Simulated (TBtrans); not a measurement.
# What passes: Pb chain with one bond drawn out by 0.3 Å

The transmission of a Pb chain with one bond drawn out by 0.3 Å, at zero bias (PBE in SIESTA and TBtrans, DZP basis). The grey steps count the channels that the perfect lead has open at each energy, the most that could pass. The atoms stand where they were built, without relaxation. Spin–orbit coupling is left out, which changes the bands of Pb strongly. Both spins are treated alike.

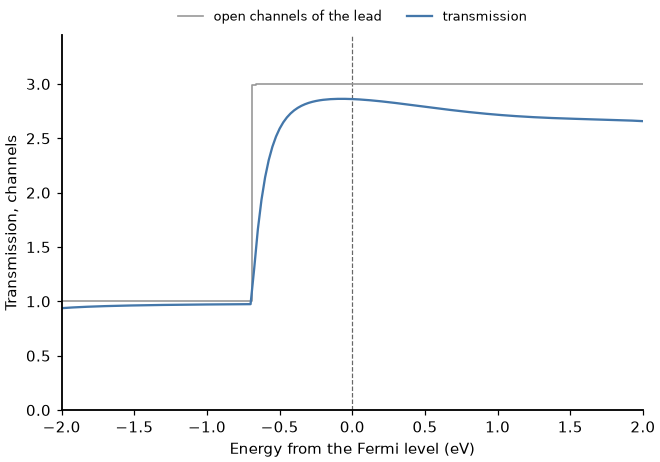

At the Fermi level the lead offers three channels for each spin, of which 2.86 get through. That makes a conductance of 2.86 G₀ (G₀ = 2e²/h). From −1.8 to −0.7 eV over 95 % of what the lead offers passes. The leads are straight, evenly spaced chains, which a free chain of such atoms needn't be.

Unless a measurement is named, the values are calculated.

The run (TBtrans, transmission, PBE, Pb, 10 atoms, k-mesh 1×1×2, basis DZP, transverse mesh 1×1) took 1.4 s on 4 MPI ranks of Arm Neoverse V2, shared host. The earlier runs whose files it reads are not counted.
